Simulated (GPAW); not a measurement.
# Collinear magnetic orders of 1 ML Cr on Ta(110), 3 substrate layers with GPAW, part 2 of 2

A self-consistent run ends on one state, which hangs on the start. Several orders of 1 ML Cr on Ta(110), 3 substrate layers are started in GPAW and their energies compared.

GPAW 26.7.0; PBE; plane waves with GPAW's PAW setups, scalar-relativistic.

So far, largest spin moment in the augmentation sphere (μB): step 2 (start 1: ferro +) 2.93.

### 3. Start 2: antiferro q=(0,1/2,0) +-

Reversing part of the moments tests the sign of the couplings between them.

The cell is doubled to 8 atoms to hold this order. Its mesh is chosen so that both cells sample the same points.

order2.py

```python
import json
import numpy as np
from ase import Atoms
from ase.parallel import paropen, parprint
from gpaw import GPAW

atoms = Atoms(['Ta', 'Ta', 'Ta', 'Ta', 'Ta', 'Ta', 'Cr', 'Cr'],
    cell=[[1.65128, -2.335263, 0.0],
         [3.30256, 4.670526, 0.0],
         [0.0, 0.0, 20.819396]],
    scaled_positions=[[0.0, 0.0, 0.336225],
         [0.0, 0.5, 0.336225],
         [0.5, 0.25, 0.448393],
         [0.5, 0.75, 0.448393],
         [0.0, 0.0, 0.56056],
         [0.0, 0.5, 0.56056],
         [0.5, 0.25, 0.663775],
         [0.5, 0.75, 0.663775]],
    pbc=True,
    magmoms=[0.0, 0.0, 0.0, 0.0, 0.0, 0.0, 2.5, -2.5])
atoms.calc = GPAW(mode={'name': 'pw', 'ecut': 500},
    xc='PBE',
    kpts={'size': (12, 6, 1), 'gamma': True},
    occupations={'name': 'fermi-dirac', 'width': 0.05},
    convergence={'density': 1e-05, 'energy': 1e-05},
    maxiter=250,
    symmetry={'tolerance': 1e-4},
    txt='order2.txt')
e = atoms.get_potential_energy(force_consistent=True)
res = {'free_energy': e, 'energy_sigma0': atoms.get_potential_energy(), 'fermi_energy': atoms.calc.get_fermi_level()}
res['moments'] = atoms.get_magnetic_moments().tolist()
res['total'] = atoms.get_magnetic_moment()
parprint('site moments (muB):', np.round(res['moments'], 3))
parprint(f"total moment: {res['total']:.3f} muB")
parprint(f'free energy: {e:.6f} eV')
atoms.calc.write('order2.gpw')
with paropen('results.json', 'w') as f:
    json.dump(res, f)
```

Launch:

```
$ OMP_NUM_THREADS=1 mpirun -n 4 gpaw python order2.py > order2.log
```

Numbers of over 12 decimals in the logs are rounded to 6 here.

The program printed:

```text
site moments (muB): [ 0.     0.     0.024 -0.024  0.     0.     2.949 -2.949]
total moment: 0.000 muB
free energy: -72.652073 eV

--- order2.txt ---
Input parameters:
  mode=PW(ecut=500),
  convergence={'density': 1e-05, 'energy': 1e-05},
  kpts=MonkhorstPack(size=(12, 6, 1), gamma=True),
  maxiter=250,
  occupations=Occupations(name='fermi-dirac', width=0.05),
  symmetry=Symmetry(tolerance=0.0001),
  xc=XC(name='PBE')

Diagonalizing LCAO Hamiltonian
Converting LCAO to pw mode

                 Cr
           Cr
             Ta

       Ta
                 Ta

           Ta
             Ta
       Ta

Atoms  # Å, Bohr magnetons
|   | symbol |        x |        y |         z |    initial magnetic moments |
|---|--------|----------|----------|-----------|-----------------------------|
| 0 |     Ta | 0.000000 | 0.000000 |  7.000001 | ( 0.0000,  0.0000,  0.0000) |
| 1 |     Ta | 1.651280 | 2.335263 |  7.000001 | ( 0.0000,  0.0000,  0.0000) |
| 2 |     Ta | 1.651280 | 0.000000 |  9.335271 | ( 0.0000,  0.0000,  0.0000) |
| 3 |     Ta | 3.302560 | 2.335263 |  9.335271 | ( 0.0000,  0.0000,  0.0000) |
| 4 |     Ta | 0.000000 | 0.000000 | 11.670521 | ( 0.0000,  0.0000,  0.0000) |
| 5 |     Ta | 1.651280 | 2.335263 | 11.670521 | ( 0.0000,  0.0000,  0.0000) |
| 6 |     Cr | 1.651280 | 0.000000 | 13.819395 | ( 0.0000,  0.0000,  2.5000) |
| 7 |     Cr | 3.302560 | 2.335263 | 13.819395 | ( 0.0000,  0.0000, -2.5000) |

Unit cell  # Å
| periodic |        x |         y |         z |   lengths |     angles |
|----------|----------|-----------|-----------|-----------|------------|
|      yes | 1.651280 | -2.335263 |  0.000000 |  2.860101 |  90.000000 |
|      yes | 3.302560 |  4.670526 |  0.000000 |  5.720202 |  90.000000 |
|      yes | 0.000000 |  0.000000 | 20.819396 | 20.819396 | 109.471231 |

Number of symmetries: 1

BZ-sampling:
  Number of BZ points: 72
  Number of IBZ points: 38

  Monkhorst-Pack size: [12, 6, 1]
  Monkhorst-Pack shift: [0.041667, 0.083333, 0.0]

Plane wave coefficients: 8196
Cutoff: 500.0 eV

Spin-components: 2 (collinear spins)
Bands:           58
Projectors:      48
Spin-degeneracy: 1
Datatype:        complex128

Parallelization:
  kpt:    4
  domain: 1
  band:   1

Density:
  Valence electrons: 90.0
  Components: 2
  Grid points: [ 15  30 108]
  Charge: 0.0  # |e|

Potential:
  Grid points: [ 15  30 108]

[... setups left out ...]
Reference energy: -2602199.403305  # eV

eigensolver:
  PPCG
  Converge bands: occupied
  niter=2

density mixing:
  MSR1-Mixer
  Pratt-step length: 0.05
  Maximum mixing coefficient: 0.75
  Old densities: 10
  SVD Regularization: 0.005
  Good broyden scale: 1.0
  Trust region scale: 1.0
  Backstep threshold: 4.0
  History deletion threshold: 6.0
  Fourier metric: weight=20.0, sigma=0.015

occupation numbers:
  Fermi-Dirac:
    width: 0.0500  # eV

poisson solver:
  ecut: 4000.0  # eV

xc functional:
  name: PBE with 2 nearest neighbor stencil

convergence criteria:
- Maximum integral of absolute [dens]ity change: 1e-05 electrons / valence electron
- Maximum [total energy] change in last 3 cyles: 1e-05 eV / valence electron
- Maximum integral of absolute [eigenst]ate change: 4e-08 eV^2 / valence electron
maximum number of iterations: 250

SCF iterations
|iter     |      energy | eigst |  dens |  magmom |
|---------|-------------|-------|-------|---------|
|iter:   1|       0s |  -85.510424 | +0.11 |       |  +0.0000|
|iter:   2|      27s | -159.914850 | +1.01 | -0.71 |  +0.0000|
|iter:   3|      53s |  -78.682349 | -0.03 | -0.46 |  +0.0000|
|iter:   4|      83s |  -74.745665 | -0.14 | -0.89 |  +0.0000|
|iter:   5|     109s |  -73.902561 | -0.65 | -0.99 |  +0.0000|
|iter:   6|     135s |  -72.741607 | -1.46 | -1.06 |  +0.0000|
|iter:   7|     161s |  -72.757755 | -1.44 | -1.22 |  +0.0000|
|iter:   8|     187s |  -72.380245 | -2.24 | -1.26 |  +0.0000|
|iter:   9|     213s |  -72.521658 | -1.90 | -1.40 |  +0.0000|
|iter:  10|     240s |  -72.438928 | -1.91 | -1.40 |  +0.0000|
[... 17 iterations left out ...]
|iter:  28|     710s |  -72.604188c| -5.51 | -3.82 |  +0.0000|
|iter:  29|     736s |  -72.604200c| -6.28 | -3.88 |  +0.0000|
|iter:  30|     762s |  -72.604188c| -6.28 | -3.98 |  +0.0000|
|iter:  31|     787s |  -72.604202c| -6.26 | -3.93 |  +0.0000|
|iter:  32|     813s |  -72.604198c| -6.59 | -4.09 |  +0.0000|
|iter:  33|     841s |  -72.604199c| -7.22 | -4.46 |  -0.0000|
|iter:  34|     867s |  -72.604198c| -7.52c| -4.36 |  +0.0000|
|iter:  35|     879s |  -72.604200c| -7.66c| -4.84 |  +0.0000|
|iter:  36|     891s |  -72.604199c| -7.50c| -4.60 |  +0.0000|
|iter:  37|     904s |  -72.604199c| -8.44c| -5.26c|  +0.0000|

Converged in 37 steps
Energy contributions relative to reference atoms: (reference = -2602199.403305)

Energy contributions:
  Kinetic:           5.519374
  Coulomb:         -19.000772
  Zero:             -1.368464
  External:          0.000000
  Xc:              -57.706462
  Entropy:          -0.095749
  Spinorbit:         0.000000
  ----------------------------
  Free energy:     -72.652073
  Extrapolated:    -72.604199

dipole moment: (-23.732587, -33.562985, 0.168255)  # |e|*Ang

Total magnetic moment: (0.000000, 0.000000, 0.000002)

Local magnetic moments
|        x |        y |         z |
|----------|----------|-----------|
| 0.000000 | 0.000000 |  0.000000 |  # Ta   0
| 0.000000 | 0.000000 |  0.000000 |  # Ta   1
| 0.000000 | 0.000000 |  0.024409 |  # Ta   2
| 0.000000 | 0.000000 | -0.024410 |  # Ta   3
| 0.000000 | 0.000000 |  0.000001 |  # Ta   4
| 0.000000 | 0.000000 |  0.000001 |  # Ta   5
| 0.000000 | 0.000000 |  2.949472 |  # Cr   6
| 0.000000 | 0.000000 | -2.949478 |  # Cr   7

Fermi level: 2.487
Eigenvalues  # (at kpt = [-0.000, 0.000, 0.000])
| band index |      eig [eV] | occ [0-1] |      eig [eV] | occ [0-1] |
|------------|---------------|-----------|---------------|-----------|
|          0 |       -64.898 |     1.000 |       -64.898 |     1.000 |
|        ... |               |           |               |           |
|         36 |         1.066 |     1.000 |         1.066 |     1.000 |
|         37 |         1.412 |     1.000 |         1.412 |     1.000 |
|         38 |         1.591 |     1.000 |         1.591 |     1.000 |
|         39 |         1.864 |     1.000 |         1.864 |     1.000 |
|         40 |         1.927 |     1.000 |         1.927 |     1.000 |
|         41 |         2.105 |     1.000 |         2.105 |     1.000 |
|         42 |         2.125 |     0.999 |         2.125 |     0.999 |
|         43 |         2.390 |     0.874 |         2.390 |     0.874 |
|         44 |         2.682 |     0.020 |         2.682 |     0.020 |
|         45 |         2.796 |     0.002 |         2.796 |     0.002 |
|         46 |         3.035 |     0.000 |         3.035 |     0.000 |
|         47 |         3.084 |     0.000 |         3.084 |     0.000 |
|         48 |         3.175 |     0.000 |         3.175 |     0.000 |
|         49 |         3.476 |     0.000 |         3.476 |     0.000 |
|         50 |         3.570 |     0.000 |         3.570 |     0.000 |
|         51 |         3.743 |     0.000 |         3.743 |     0.000 |
|        ... |               |           |               |           |
|         57 |         5.960 |     0.000 |         5.960 |     0.000 |

No gap
No difference between direct/indirect transitions
```

The job ended after 16 min (4 MPI ranks of Arm Neoverse N1, shared host; peak memory 1.9 GiB).

Spin moment in the augmentation sphere by atom:

| atom | spin moment in the augmentation sphere (μB) |
| --- | --- |
| Ta1 | 0.00 |
| Ta2 | 0.00 |
| Ta3 | 0.02 |
| Ta4 | -0.02 |
| Ta5 | 0.00 |
| Ta6 | 0.00 |
| Cr7 | 2.95 |
| Cr8 | -2.95 |

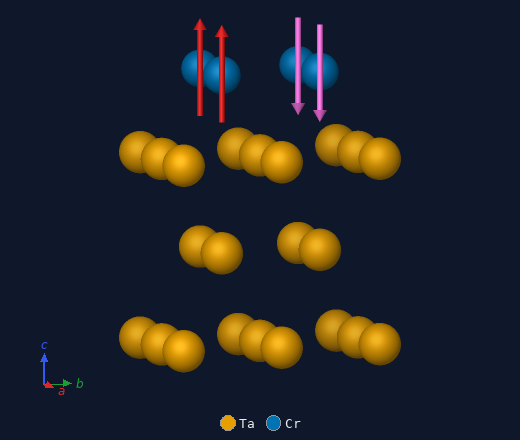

Spin moment in the augmentation sphere as arrows, the longest 2.95 μB. Up and down stand for the sign. Arrows give size and sign along the axis of quantisation, drawn up and down the page. The two directions have two colours. 2×1×1 cells are drawn. Some periodic images of atoms are drawn too.

Numbers from this step:

* magnetization: 0 μB
* final state: antiferromagnetic

It lies 160 meV a seeded atom under the first start, and its largest moment is 2.95 μB against 2.93 μB.

### 4. Order 3, typed as antiferro q=(1/2,1/2,0) +-

Another pattern of signs weighs the neighbour shells otherwise.

The cell is doubled to 8 atoms to hold this order. Its mesh is chosen so that both cells sample the same points.

order3.py

```python
import json
import numpy as np
from ase import Atoms
from ase.parallel import paropen, parprint
from gpaw import GPAW

atoms = Atoms(['Ta', 'Ta', 'Ta', 'Ta', 'Ta', 'Ta', 'Cr', 'Cr'],
    cell=[[3.30256, -4.670526, 0.0],
         [3.30256, 0.0, 0.0],
         [0.0, 0.0, 20.819396]],
    scaled_positions=[[0.0, 0.0, 0.336225],
         [0.5, 0.0, 0.336225],
         [0.0, 0.5, 0.448393],
         [0.5, 0.5, 0.448393],
         [0.0, 0.0, 0.56056],
         [0.5, 0.0, 0.56056],
         [0.0, 0.5, 0.663775],
         [0.5, 0.5, 0.663775]],
    pbc=True,
    magmoms=[0.0, 0.0, 0.0, 0.0, 0.0, 0.0, 2.5, -2.5])
atoms.calc = GPAW(mode={'name': 'pw', 'ecut': 500},
    xc='PBE',
    kpts={'size': (6, 12, 1), 'gamma': True},
    occupations={'name': 'fermi-dirac', 'width': 0.05},
    convergence={'density': 1e-05, 'energy': 1e-05},
    maxiter=250,
    symmetry={'tolerance': 1e-4},
    txt='order3.txt')
e = atoms.get_potential_energy(force_consistent=True)
res = {'free_energy': e, 'energy_sigma0': atoms.get_potential_energy(), 'fermi_energy': atoms.calc.get_fermi_level()}
res['moments'] = atoms.get_magnetic_moments().tolist()
res['total'] = atoms.get_magnetic_moment()
parprint('site moments (muB):', np.round(res['moments'], 3))
parprint(f"total moment: {res['total']:.3f} muB")
parprint(f'free energy: {e:.6f} eV')
atoms.calc.write('order3.gpw')
with paropen('results.json', 'w') as f:
    json.dump(res, f)
```

Launch:

```
$ OMP_NUM_THREADS=1 mpirun -n 4 gpaw python order3.py > order3.log
```

The program printed:

```text
site moments (muB): [-0.011  0.011 -0.037  0.037 -0.15   0.15   2.856 -2.856]
total moment: 0.000 muB
free energy: -72.828634 eV

--- order3.txt ---
Input parameters:
  mode=PW(ecut=500),
  convergence={'density': 1e-05, 'energy': 1e-05},
  kpts=MonkhorstPack(size=(6, 12, 1), gamma=True),
  maxiter=250,
  occupations=Occupations(name='fermi-dirac', width=0.05),
  symmetry=Symmetry(tolerance=0.0001),
  xc=XC(name='PBE')
[...]
|         37 |         1.466 |     1.000 |         1.466 |     1.000 |
[...]
|         47 |         3.484 |     0.000 |         3.484 |     0.000 |
|         48 |         3.682 |     0.000 |         3.682 |     0.000 |
|         49 |         3.957 |     0.000 |         3.957 |     0.000 |
|        ... |               |           |               |           |
|         57 |         5.724 |     0.000 |         5.724 |     0.000 |

No gap
No difference between direct/indirect transitions

[key lines of the parts left out:]
Free energy:     -72.828634
Converged in 35 steps
dipole moment: (-91.039568, 61.626788, 0.160535)  # |e|*Ang
Fermi level: 2.453
```

Elapsed: 19 min, on 4 MPI ranks; peak memory 2 GiB.

Spin moment in the augmentation sphere by atom:

```csv
atom,spin moment in the augmentation sphere (μB)
Ta1,-0.01
Ta2,0.01
Ta3,-0.04
Ta4,0.04
Ta5,-0.15
Ta6,0.15
Cr7,2.86
Cr8,-2.86
```

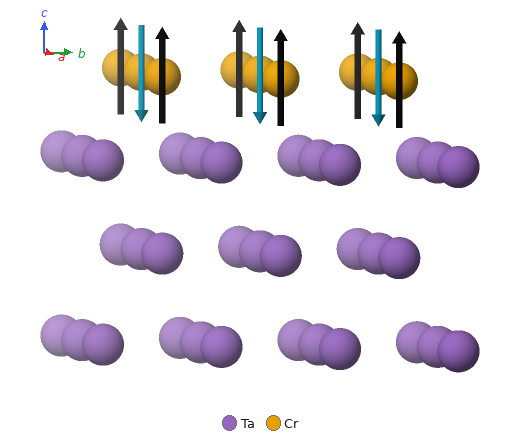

Spin moment in the augmentation sphere as arrows, the longest 2.86 μB. Up and down stand for the sign. Arrows give size and sign along the axis of quantisation, drawn up and down the page. The two directions have two colours. 1×3×1 cells are drawn. Some periodic images of atoms are drawn too.

Read from the output:

```yaml
magnetization: 0 μB
final_state: antiferromagnetic
```

It lies 249 meV a seeded atom under the first start, and its largest moment is 2.86 μB against 2.93 μB.

### 5. Start 4: no spin polarisation

A run without seeds gives the energy of the state without moments.

nospin.py

```python
import json
import numpy as np
from ase import Atoms
from ase.parallel import paropen, parprint
from gpaw import GPAW

atoms = Atoms(['Ta', 'Ta', 'Ta', 'Cr'],
    cell=[[1.65128, -2.335263, 0.0],
         [1.65128, 2.335263, 0.0],
         [0.0, 0.0, 20.819396]],
    scaled_positions=[[0.0, 0.0, 0.336225],
         [0.5, 0.5, 0.448393],
         [0.0, 0.0, 0.56056],
         [0.5, 0.5, 0.663775]],
    pbc=True)
atoms.calc = GPAW(mode={'name': 'pw', 'ecut': 500},
    xc='PBE',
    kpts={'size': (12, 12, 1), 'gamma': True},
    occupations={'name': 'fermi-dirac', 'width': 0.05},
    convergence={'density': 1e-05, 'energy': 1e-05},
    maxiter=250,
    symmetry={'tolerance': 1e-4},
    txt='nospin.txt')
e = atoms.get_potential_energy(force_consistent=True)
res = {'free_energy': e, 'energy_sigma0': atoms.get_potential_energy(), 'fermi_energy': atoms.calc.get_fermi_level()}
parprint(f'free energy: {e:.6f} eV')
atoms.calc.write('nospin.gpw')
with paropen('results.json', 'w') as f:
    json.dump(res, f)
```

Launch:

```
$ OMP_NUM_THREADS=1 mpirun -n 4 gpaw python nospin.py > nospin.log
```

The program printed:

```text
free energy: -35.928487 eV

--- nospin.txt ---
Input parameters:
  mode=PW(ecut=500),
  convergence={'density': 1e-05, 'energy': 1e-05},
  kpts=MonkhorstPack(size=(12, 12, 1), gamma=True),
  maxiter=250,
  occupations=Occupations(name='fermi-dirac', width=0.05),
  symmetry=Symmetry(tolerance=0.0001),
  xc=XC(name='PBE')

Diagonalizing LCAO Hamiltonian
Converting LCAO to pw mode

           Cr

       Ta

           Ta

[...]
|        ... |               |           |
|         13 |        -3.678 |     2.000 |
|         14 |        -2.357 |     2.000 |
|         15 |        -1.364 |     2.000 |
|         16 |         0.853 |     2.000 |
[...]
|         26 |         3.385 |     0.000 |
|         27 |         3.563 |     0.000 |
|         28 |         3.877 |     0.000 |
|        ... |               |           |
|         30 |         5.812 |     0.000 |

No gap
No difference between direct/indirect transitions

[key lines of the parts left out:]
Free energy:     -35.928487
Converged in 22 steps
dipole moment: (-23.736172, 0.000000, 0.045978)  # |e|*Ang
Fermi level: 2.289
```

It took 79 s on 4 MPI ranks; peak memory 0.9 GiB; 5.3 min of CPU time.

Read from the output:

```yaml
final_state: non-magnetic (no spin polarisation)
```

It lies 237 meV a seeded atom over the first start.

### 6. The states side by side

These are free energies at a smearing of 0.05 eV, so its entropy term is in the differences. They are divided by the number of seeded atoms, so that cells of unlike size compare. Wavevectors q in the names are fractions of the reciprocal vectors of the first run's cell.

Orders:

| start | final state | typed order kept | energy over the lowest (meV a seeded atom) | largest site moment (μB) | net moment (μB a primitive cell) | mesh matched | CPU time (s) |
| --- | --- | --- | --- | --- | --- | --- | --- |
| ferro + | ferromagnetic | yes | 248.8 | 2.927 | 3.121 | yes | 1158 |
| antiferro q=(0,1/2,0) +- | antiferromagnetic | yes | 88.28 | 2.949 | 0 | yes | 3779 |
| antiferro q=(1/2,1/2,0) +- | antiferromagnetic | yes | 0 | 2.856 | 0 | yes | 4464 |
| no spin polarisation | non-magnetic | - | 485.8 | 0 | 0 | yes | 316.6 |

### 7. Results

```json
{
  "lowest state found": "antiferromagnetic (typed antiferro q=(1/2,1/2,0) +-)",
  "largest site moment": "2.86 μB",
  "next state": "antiferromagnetic, 88.3 meV a seeded atom higher",
  "energy gained by spin polarisation": "486 meV a seeded atom"
}
```

What this shows: The lowest state found is antiferromagnetic, reached from the start antiferro q=(1/2,1/2,0) +-, with moments up to 2.86 μB. The next state costs 88 meV a seeded atom. Only 4 starts are shown; other collinear patterns, canted and longer-period orders are not.

[Logs and program files are shortened in this print: banners, set-up blocks, solver, clock and traceback lines can be left out without a mark of their own.]

[Logs are printed without paths, hosts, clocks, repeated set-up lines and the standing remarks that a program may print on its own settings, such as how far it seeks lower states.]

[Hosts, paths, dates, database ids (printed as entryN), source tags and the programs' standing remarks are cut or masked in the printed files.]

[Where a cell is said to come from a database of computed structures, the database is the Materials Project.]
